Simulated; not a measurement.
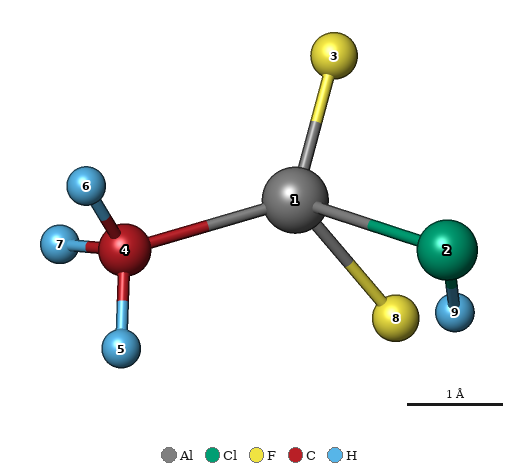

The input geometry (ball-and-stick view, seen at a tilt; atoms are numbered from 1 in the order of the input). Sticks mark near contacts.

# Molecular dynamics, with input and output: CH4AlClF2 (part 1 of 3)

System: CH4AlClF2.
Method: RKS PBE-D4/def2-SVP.

It belongs to a series of runs on one base structure; here: dynamics from the highest image of the converged band. Figures and captions count atoms from 1; the log counts them from 0 in places.

**Input**
```yaml
crystal:
  periodic: [false, false, false]
  atoms:
    - { symbol: Al, position_ang: [-0.010349, -0.33943, -0.071882] }
    - { symbol: Cl, position_ang: [-0.199437, -0.147127, 2.338296] }
    - { symbol: F, position_ang: [1.436597, 0.395555, -0.497829] }
    - { symbol: C, position_ang: [-1.697977, -0.000804, -0.954468] }
    - { symbol: H, position_ang: [-2.529671, -0.568018, -0.489928] }
    - { symbol: H, position_ang: [-1.953732, 1.078049, -0.909762] }
    - { symbol: H, position_ang: [-1.647495, -0.284395, -2.026207] }
    - { symbol: F, position_ang: [0.302758, -2.005595, 0.516924] }
    - { symbol: H, position_ang: [0.121406, -1.424434, 1.724956] }
basis:
  gaussian: { orbitals: def2-SVP }
hamiltonian:
  xc: pbe
  dispersion: d4
md:
  timestep: 0.5
  n_steps: 200
  ensemble: nve
  temperature: 300.0
  initial_velocities: maxwell_boltzmann
  seed: 7698
```

Hardware: 2 threads of Arm Neoverse V1, 24 GiB of memory available, shared host.

Command:
```bash
dft run input.yaml --threads 2 --pin off --max-ram 3072MiB --backend cpu --events-out ev --progress --plain --runs-dir out
```

**Output**
```
Engine: dft, aarch64-unknown-linux-gnu
Functional definition: PBE
  parameter kappa = 0.804
  parameter beta = 0.06672455060314922
  exchange = pbe_x(kappa = kappa, mu = beta*pi^2/3)
  correlation = pbe_c(beta = beta)
1074 factors; their error is unknown
mean field evaluation 1: about -25623.1590 eV, gradient 7.0e1 eV
mean field evaluation 2: about -25599.8155 eV, gradient 1.3e2 eV
mean field evaluation 4: about -25633.4403 eV, gradient 8.7e0 eV
mean field evaluation 8: about -25633.6120 eV, gradient 3.2e-1 eV
mean field evaluation 16: about -25633.5542 eV, gradient 3.7e-4 eV
mean field -25633.55421949 eV, -942.0157425190 hartree, gradient 1.3e-5 eV, S^2 0.000000; 0 other end points of the search recorded, 0 dependent functions left out
the calculation of the forces begins
reference -25633.55425896 eV, -942.0157439697 hartree; 29, 29 occupied and 69, 69 virtual orbitals, 1074 factors
md step     0: t =     0.00 fs  T =   300.0 K  F+E_penalty+E_count = -25633.72276496 eV  E_kin = 0.271446 eV  conserved = -25633.45131896 eV  (28 SCF iters)
these checks for a lower state are left out or cut short: starts, cluster_reference, orbital_swaps, neighbouring_geometries, increment
1074 factors; their error is unknown
mean field -25633.54970755 eV, -942.0155767083 hartree, gradient 2.5e-5 eV, S^2 0.000000; 0 other end points of the search recorded, 0 dependent functions left out
the calculation of the forces begins
reference -25633.54974705 eV, -942.0155781600 hartree; 29, 29 occupied and 69, 69 virtual orbitals, 1074 factors
md step     1: t =     0.50 fs  T =   295.1 K  F+E_penalty+E_count = -25633.71823257 eV  E_kin = 0.266988 eV  conserved = -25633.45124490 eV  (29 SCF iters)
[... from here on the SCF iterations and repeated set-up lines of each step are left out, up to the last step ...]
md step     2: t =     1.00 fs  T =   281.4 K  F+E_penalty+E_count = -25633.70567178 eV  E_kin = 0.254648 eV  conserved = -25633.45102332 eV  (30 SCF iters)
md step     3: t =     1.50 fs  T =   262.8 K  F+E_penalty+E_count = -25633.68854471 eV  E_kin = 0.237825 eV  conserved = -25633.45071969 eV  (30 SCF iters)
md step     4: t =     2.00 fs  T =   244.4 K  F+E_penalty+E_count = -25633.67155519 eV  E_kin = 0.221113 eV  conserved = -25633.45044184 eV  (30 SCF iters)
md step     5: t =     2.50 fs  T =   230.7 K  F+E_penalty+E_count = -25633.65899462 eV  E_kin = 0.208699 eV  conserved = -25633.45029518 eV  (30 SCF iters)
md step     6: t =     3.00 fs  T =   224.1 K  F+E_penalty+E_count = -25633.65314033 eV  E_kin = 0.202809 eV  conserved = -25633.45033091 eV  (30 SCF iters)
md step     7: t =     3.50 fs  T =   224.3 K  F+E_penalty+E_count = -25633.65347182 eV  E_kin = 0.202951 eV  conserved = -25633.45052114 eV  (30 SCF iters)
md step     8: t =     4.00 fs  T =   228.0 K  F+E_penalty+E_count = -25633.65708075 eV  E_kin = 0.206305 eV  conserved = -25633.45077624 eV  (30 SCF iters)
md step     9: t =     4.50 fs  T =   231.0 K  F+E_penalty+E_count = -25633.66002166 eV  E_kin = 0.209030 eV  conserved = -25633.45099167 eV  (30 SCF iters)
md step    10: t =     5.00 fs  T =   229.7 K  F+E_penalty+E_count = -25633.65891202 eV  E_kin = 0.207819 eV  conserved = -25633.45109337 eV  (30 SCF iters)
md step    11: t =     5.50 fs  T =   222.2 K  F+E_penalty+E_count = -25633.65209570 eV  E_kin = 0.201037 eV  conserved = -25633.45105898 eV  (30 SCF iters)
md step    12: t =     6.00 fs  T =   209.0 K  F+E_penalty+E_count = -25633.64002788 eV  E_kin = 0.189115 eV  conserved = -25633.45091297 eV  (30 SCF iters)
md step    13: t =     6.50 fs  T =   192.6 K  F+E_penalty+E_count = -25633.62493124 eV  E_kin = 0.174224 eV  conserved = -25633.45070719 eV  (30 SCF iters)
md step    14: t =     7.00 fs  T =   176.3 K  F+E_penalty+E_count = -25633.61000413 eV  E_kin = 0.159504 eV  conserved = -25633.45050023 eV  (30 SCF iters)
md step    15: t =     7.50 fs  T =   163.7 K  F+E_penalty+E_count = -25633.59849851 eV  E_kin = 0.148156 eV  conserved = -25633.45034268 eV  (31 SCF iters)
md step    16: t =     8.00 fs  T =   157.6 K  F+E_penalty+E_count = -25633.59290617 eV  E_kin = 0.142636 eV  conserved = -25633.45026975 eV  (30 SCF iters)
md step    17: t =     8.50 fs  T =   159.2 K  F+E_penalty+E_count = -25633.59438618 eV  E_kin = 0.144088 eV  conserved = -25633.45029788 eV  (30 SCF iters)
md step    18: t =     9.00 fs  T =   168.1 K  F+E_penalty+E_count = -25633.60249319 eV  E_kin = 0.152069 eV  conserved = -25633.45042427 eV  (26 SCF iters)
md step    19: t =     9.50 fs  T =   181.9 K  F+E_penalty+E_count = -25633.61522537 eV  E_kin = 0.164599 eV  conserved = -25633.45062630 eV  (31 SCF iters)
md step    20: t =    10.00 fs  T =   197.3 K  F+E_penalty+E_count = -25633.62939762 eV  E_kin = 0.178536 eV  conserved = -25633.45086209 eV  (31 SCF iters)
md step    21: t =    10.50 fs  T =   210.3 K  F+E_penalty+E_count = -25633.64132240 eV  E_kin = 0.190248 eV  conserved = -25633.45107437 eV  (31 SCF iters)
md step    22: t =    11.00 fs  T =   217.2 K  F+E_penalty+E_count = -25633.64772363 eV  E_kin = 0.196523 eV  conserved = -25633.45120097 eV  (31 SCF iters)
md step    23: t =    11.50 fs  T =   216.1 K  F+E_penalty+E_count = -25633.64670742 eV  E_kin = 0.195514 eV  conserved = -25633.45119305 eV  (31 SCF iters)
md step    24: t =    12.00 fs  T =   207.2 K  F+E_penalty+E_count = -25633.63849638 eV  E_kin = 0.187457 eV  conserved = -25633.45103898 eV  (30 SCF iters)
md step    25: t =    12.50 fs  T =   193.2 K  F+E_penalty+E_count = -25633.62557436 eV  E_kin = 0.174794 eV  conserved = -25633.45078016 eV  (31 SCF iters)
md step    26: t =    13.00 fs  T =   178.5 K  F+E_penalty+E_count = -25633.61200947 eV  E_kin = 0.161502 eV  conserved = -25633.45050720 eV  (31 SCF iters)
md step    27: t =    13.50 fs  T =   167.7 K  F+E_penalty+E_count = -25633.60204743 eV  E_kin = 0.151721 eV  conserved = -25633.45032601 eV  (31 SCF iters)
md step    28: t =    14.00 fs  T =   163.8 K  F+E_penalty+E_count = -25633.59849247 eV  E_kin = 0.148184 eV  conserved = -25633.45030853 eV  (30 SCF iters)
md step    29: t =    14.50 fs  T =   167.1 K  F+E_penalty+E_count = -25633.60161554 eV  E_kin = 0.151159 eV  conserved = -25633.45045629 eV  (31 SCF iters)
md step    30: t =    15.00 fs  T =   175.1 K  F+E_penalty+E_count = -25633.60912956 eV  E_kin = 0.158429 eV  conserved = -25633.45070103 eV  (31 SCF iters)
md step    31: t =    15.50 fs  T =   183.8 K  F+E_penalty+E_count = -25633.61722266 eV  E_kin = 0.166281 eV  conserved = -25633.45094135 eV  (31 SCF iters)
md step    32: t =    16.00 fs  T =   189.0 K  F+E_penalty+E_count = -25633.62211020 eV  E_kin = 0.171020 eV  conserved = -25633.45108988 eV  (31 SCF iters)
md step    33: t =    16.50 fs  T =   188.2 K  F+E_penalty+E_count = -25633.62139564 eV  E_kin = 0.170291 eV  conserved = -25633.45110464 eV  (31 SCF iters)
md step    34: t =    17.00 fs  T =   181.0 K  F+E_penalty+E_count = -25633.61475437 eV  E_kin = 0.163761 eV  conserved = -25633.45099356 eV  (29 SCF iters)
md step    35: t =    17.50 fs  T =   169.1 K  F+E_penalty+E_count = -25633.60384541 eV  E_kin = 0.153045 eV  conserved = -25633.45080015 eV  (27 SCF iters)
md step    36: t =    18.00 fs  T =   155.9 K  F+E_penalty+E_count = -25633.59165618 eV  E_kin = 0.141074 eV  conserved = -25633.45058253 eV  (30 SCF iters)
md step    37: t =    18.50 fs  T =   145.0 K  F+E_penalty+E_count = -25633.58159646 eV  E_kin = 0.131201 eV  conserved = -25633.45039570 eV  (30 SCF iters)
md step    38: t =    19.00 fs  T =   139.6 K  F+E_penalty+E_count = -25633.57661782 eV  E_kin = 0.126336 eV  conserved = -25633.45028182 eV  (30 SCF iters)
md step    39: t =    19.50 fs  T =   141.8 K  F+E_penalty+E_count = -25633.57853039 eV  E_kin = 0.128265 eV  conserved = -25633.45026499 eV  (30 SCF iters)
md step    40: t =    20.00 fs  T =   151.7 K  F+E_penalty+E_count = -25633.58760299 eV  E_kin = 0.137252 eV  conserved = -25633.45035061 eV  (29 SCF iters)
md step    41: t =    20.50 fs  T =   167.9 K  F+E_penalty+E_count = -25633.60247494 eV  E_kin = 0.151950 eV  conserved = -25633.45052445 eV  (30 SCF iters)
md step    42: t =    21.00 fs  T =   187.5 K  F+E_penalty+E_count = -25633.62039066 eV  E_kin = 0.169638 eV  conserved = -25633.45075274 eV  (30 SCF iters)
md step    43: t =    21.50 fs  T =   206.4 K  F+E_penalty+E_count = -25633.63775029 eV  E_kin = 0.186766 eV  conserved = -25633.45098459 eV  (29 SCF iters)
md step    44: t =    22.00 fs  T =   220.8 K  F+E_penalty+E_count = -25633.65093083 eV  E_kin = 0.199772 eV  conserved = -25633.45115852 eV  (30 SCF iters)
md step    45: t =    22.50 fs  T =   227.7 K  F+E_penalty+E_count = -25633.65725296 eV  E_kin = 0.206035 eV  conserved = -25633.45121791 eV  (30 SCF iters)
md step    46: t =    23.00 fs  T =   226.3 K  F+E_penalty+E_count = -25633.65584929 eV  E_kin = 0.204716 eV  conserved = -25633.45113295 eV  (30 SCF iters)
md step    47: t =    23.50 fs  T =   217.9 K  F+E_penalty+E_count = -25633.64809641 eV  E_kin = 0.197175 eV  conserved = -25633.45092171 eV  (30 SCF iters)
md step    48: t =    24.00 fs  T =   206.3 K  F+E_penalty+E_count = -25633.63730280 eV  E_kin = 0.186647 eV  conserved = -25633.45065580 eV  (30 SCF iters)
md step    49: t =    24.50 fs  T =   195.8 K  F+E_penalty+E_count = -25633.62758719 eV  E_kin = 0.177148 eV  conserved = -25633.45043897 eV  (29 SCF iters)
md step    50: t =    25.00 fs  T =   190.0 K  F+E_penalty+E_count = -25633.62229205 eV  E_kin = 0.171931 eV  conserved = -25633.45036098 eV  (30 SCF iters)
md step    51: t =    25.50 fs  T =   190.3 K  F+E_penalty+E_count = -25633.62262397 eV  E_kin = 0.172172 eV  conserved = -25633.45045198 eV  (30 SCF iters)
md step    52: t =    26.00 fs  T =   195.1 K  F+E_penalty+E_count = -25633.62719726 eV  E_kin = 0.176530 eV  conserved = -25633.45066749 eV  (30 SCF iters)
md step    53: t =    26.50 fs  T =   200.9 K  F+E_penalty+E_count = -25633.63270619 eV  E_kin = 0.181794 eV  conserved = -25633.45091247 eV  (30 SCF iters)
md step    54: t =    27.00 fs  T =   203.7 K  F+E_penalty+E_count = -25633.63535988 eV  E_kin = 0.184270 eV  conserved = -25633.45109029 eV  (29 SCF iters)
md step    55: t =    27.50 fs  T =   200.3 K  F+E_penalty+E_count = -25633.63236914 eV  E_kin = 0.181227 eV  conserved = -25633.45114202 eV  (30 SCF iters)
md step    56: t =    28.00 fs  T =   189.9 K  F+E_penalty+E_count = -25633.62288072 eV  E_kin = 0.171820 eV  conserved = -25633.45106025 eV  (30 SCF iters)
md step    57: t =    28.50 fs  T =   173.8 K  F+E_penalty+E_count = -25633.60812571 eV  E_kin = 0.157246 eV  conserved = -25633.45087943 eV  (30 SCF iters)
md step    58: t =    29.00 fs  T =   155.0 K  F+E_penalty+E_count = -25633.59090895 eV  E_kin = 0.140253 eV  conserved = -25633.45065582 eV  (30 SCF iters)
md step    59: t =    29.50 fs  T =   137.4 K  F+E_penalty+E_count = -25633.57474243 eV  E_kin = 0.124296 eV  conserved = -25633.45044692 eV  (30 SCF iters)
md step    60: t =    30.00 fs  T =   124.5 K  F+E_penalty+E_count = -25633.56292926 eV  E_kin = 0.112629 eV  conserved = -25633.45030006 eV  (29 SCF iters)
md step    61: t =    30.50 fs  T =   118.9 K  F+E_penalty+E_count = -25633.55780255 eV  E_kin = 0.107557 eV  conserved = -25633.45024558 eV  (30 SCF iters)
md step    62: t =    31.00 fs  T =   121.5 K  F+E_penalty+E_count = -25633.56023097 eV  E_kin = 0.109936 eV  conserved = -25633.45029460 eV  (30 SCF iters)
md step    63: t =    31.50 fs  T =   131.5 K  F+E_penalty+E_count = -25633.56943456 eV  E_kin = 0.118995 eV  conserved = -25633.45043910 eV  (29 SCF iters)
md step    64: t =    32.00 fs  T =   146.4 K  F+E_penalty+E_count = -25633.58312299 eV  E_kin = 0.132472 eV  conserved = -25633.45065086 eV  (30 SCF iters)
md step    65: t =    32.50 fs  T =   162.5 K  F+E_penalty+E_count = -25633.59795848 eV  E_kin = 0.147075 eV  conserved = -25633.45088320 eV  (29 SCF iters)
md step    66: t =    33.00 fs  T =   176.0 K  F+E_penalty+E_count = -25633.61031058 eV  E_kin = 0.159234 eV  conserved = -25633.45107663 eV  (29 SCF iters)
md step    67: t =    33.50 fs  T =   183.5 K  F+E_penalty+E_count = -25633.61720045 eV  E_kin = 0.166029 eV  conserved = -25633.45117166 eV  (29 SCF iters)
md step    68: t =    34.00 fs  T =   183.6 K  F+E_penalty+E_count = -25633.61722107 eV  E_kin = 0.166092 eV  conserved = -25633.45112943 eV  (29 SCF iters)
md step    69: t =    34.50 fs  T =   177.0 K  F+E_penalty+E_count = -25633.61111102 eV  E_kin = 0.160157 eV  conserved = -25633.45095427 eV  (29 SCF iters)
md step    70: t =    35.00 fs  T =   166.8 K  F+E_penalty+E_count = -25633.60165082 eV  E_kin = 0.150947 eV  conserved = -25633.45070403 eV  (29 SCF iters)
md step    71: t =    35.50 fs  T =   157.2 K  F+E_penalty+E_count = -25633.59274310 eV  E_kin = 0.142267 eV  conserved = -25633.45047592 eV  (28 SCF iters)
md step    72: t =    36.00 fs  T =   152.0 K  F+E_penalty+E_count = -25633.58791596 eV  E_kin = 0.137551 eV  conserved = -25633.45036530 eV  (29 SCF iters)
md step    73: t =    36.50 fs  T =   153.0 K  F+E_penalty+E_count = -25633.58887018 eV  E_kin = 0.138451 eV  conserved = -25633.45041908 eV  (29 SCF iters)
md step    74: t =    37.00 fs  T =   159.3 K  F+E_penalty+E_count = -25633.59476877 eV  E_kin = 0.144157 eV  conserved = -25633.45061150 eV  (29 SCF iters)
md step    75: t =    37.50 fs  T =   167.7 K  F+E_penalty+E_count = -25633.60262275 eV  E_kin = 0.151763 eV  conserved = -25633.45085973 eV  (30 SCF iters)
md step    76: t =    38.00 fs  T =   174.1 K  F+E_penalty+E_count = -25633.60855067 eV  E_kin = 0.157485 eV  conserved = -25633.45106597 eV  (30 SCF iters)
md step    77: t =    38.50 fs  T =   174.8 K  F+E_penalty+E_count = -25633.60928321 eV  E_kin = 0.158123 eV  conserved = -25633.45115972 eV  (30 SCF iters)
md step    78: t =    39.00 fs  T =   168.2 K  F+E_penalty+E_count = -25633.60327225 eV  E_kin = 0.152153 eV  conserved = -25633.45111880 eV  (30 SCF iters)
md step    79: t =    39.50 fs  T =   154.8 K  F+E_penalty+E_count = -25633.59106920 eV  E_kin = 0.140103 eV  conserved = -25633.45096597 eV  (30 SCF iters)
md step    80: t =    40.00 fs  T =   137.3 K  F+E_penalty+E_count = -25633.57500234 eV  E_kin = 0.124251 eV  conserved = -25633.45075109 eV  (30 SCF iters)
md step    81: t =    40.50 fs  T =   119.2 K  F+E_penalty+E_count = -25633.55841110 eV  E_kin = 0.107879 eV  conserved = -25633.45053182 eV  (30 SCF iters)
md step    82: t =    41.00 fs  T =   104.3 K  F+E_penalty+E_count = -25633.54473940 eV  E_kin = 0.094381 eV  conserved = -25633.45035861 eV  (30 SCF iters)
md step    83: t =    41.50 fs  T =    95.6 K  F+E_penalty+E_count = -25633.53672550 eV  E_kin = 0.086459 eV  conserved = -25633.45026697 eV  (30 SCF iters)
md step    84: t =    42.00 fs  T =    94.5 K  F+E_penalty+E_count = -25633.53582455 eV  E_kin = 0.085550 eV  conserved = -25633.45027406 eV  (30 SCF iters)
md step    85: t =    42.50 fs  T =   101.2 K  F+E_penalty+E_count = -25633.54192678 eV  E_kin = 0.091549 eV  conserved = -25633.45037781 eV  (30 SCF iters)
md step    86: t =    43.00 fs  T =   113.7 K  F+E_penalty+E_count = -25633.55339245 eV  E_kin = 0.102836 eV  conserved = -25633.45055666 eV  (30 SCF iters)
md step    87: t =    43.50 fs  T =   128.9 K  F+E_penalty+E_count = -25633.56740633 eV  E_kin = 0.116636 eV  conserved = -25633.45077052 eV  (30 SCF iters)
md step    88: t =    44.00 fs  T =   143.3 K  F+E_penalty+E_count = -25633.58062764 eV  E_kin = 0.129663 eV  conserved = -25633.45096509 eV  (30 SCF iters)
md step    89: t =    44.50 fs  T =   153.6 K  F+E_penalty+E_count = -25633.59005444 eV  E_kin = 0.138972 eV  conserved = -25633.45108283 eV  (30 SCF iters)
md step    90: t =    45.00 fs  T =   157.9 K  F+E_penalty+E_count = -25633.59392140 eV  E_kin = 0.142841 eV  conserved = -25633.45108022 eV  (30 SCF iters)
md step    91: t =    45.50 fs  T =   156.3 K  F+E_penalty+E_count = -25633.59235014 eV  E_kin = 0.141400 eV  conserved = -25633.45095006 eV  (30 SCF iters)
md step    92: t =    46.00 fs  T =   151.1 K  F+E_penalty+E_count = -25633.58743049 eV  E_kin = 0.136697 eV  conserved = -25633.45073380 eV  (30 SCF iters)
md step    93: t =    46.50 fs  T =   145.9 K  F+E_penalty+E_count = -25633.58255227 eV  E_kin = 0.132037 eV  conserved = -25633.45051504 eV  (29 SCF iters)
md step    94: t =    47.00 fs  T =   144.5 K  F+E_penalty+E_count = -25633.58111531 eV  E_kin = 0.130729 eV  conserved = -25633.45038610 eV  (27 SCF iters)
md step    95: t =    47.50 fs  T =   148.9 K  F+E_penalty+E_count = -25633.58511710 eV  E_kin = 0.134711 eV  conserved = -25633.45040575 eV  (30 SCF iters)
md step    96: t =    48.00 fs  T =   158.8 K  F+E_penalty+E_count = -25633.59426315 eV  E_kin = 0.143694 eV  conserved = -25633.45056887 eV  (30 SCF iters)
md step    97: t =    48.50 fs  T =   171.6 K  F+E_penalty+E_count = -25633.60603804 eV  E_kin = 0.155227 eV  conserved = -25633.45081102 eV  (30 SCF iters)
md step    98: t =    49.00 fs  T =   183.1 K  F+E_penalty+E_count = -25633.61668439 eV  E_kin = 0.165644 eV  conserved = -25633.45104036 eV  (30 SCF iters)
md step    99: t =    49.50 fs  T =   189.5 K  F+E_penalty+E_count = -25633.62260902 eV  E_kin = 0.171431 eV  conserved = -25633.45117825 eV  (29 SCF iters)
md step   100: t =    50.00 fs  T =   188.3 K  F+E_penalty+E_count = -25633.62160602 eV  E_kin = 0.170419 eV  conserved = -25633.45118654 eV  (30 SCF iters)
md step   101: t =    50.50 fs  T =   179.5 K  F+E_penalty+E_count = -25633.61347555 eV  E_kin = 0.162404 eV  conserved = -25633.45107196 eV  (30 SCF iters)
md step   102: t =    51.00 fs  T =   164.8 K  F+E_penalty+E_count = -25633.59994602 eV  E_kin = 0.149071 eV  conserved = -25633.45087525 eV  (30 SCF iters)
md step   103: t =    51.50 fs  T =   147.4 K  F+E_penalty+E_count = -25633.58406308 eV  E_kin = 0.133411 eV  conserved = -25633.45065162 eV  (30 SCF iters)
md step   104: t =    52.00 fs  T =   131.4 K  F+E_penalty+E_count = -25633.56932652 eV  E_kin = 0.118871 eV  conserved = -25633.45045520 eV  (30 SCF iters)
md step   105: t =    52.50 fs  T =   119.9 K  F+E_penalty+E_count = -25633.55882931 eV  E_kin = 0.108501 eV  conserved = -25633.45032794 eV  (30 SCF iters)
md step   106: t =    53.00 fs  T =   115.3 K  F+E_penalty+E_count = -25633.55457773 eV  E_kin = 0.104282 eV  conserved = -25633.45029530 eV  (30 SCF iters)
```

Time and hardware: the PBE-D4/def2-SVP dynamics run behind this (9 atoms in its input) needed 5.5 min of wall time on 2 threads of Arm Neoverse V1. The machine was shared with other jobs. The program was a development build.
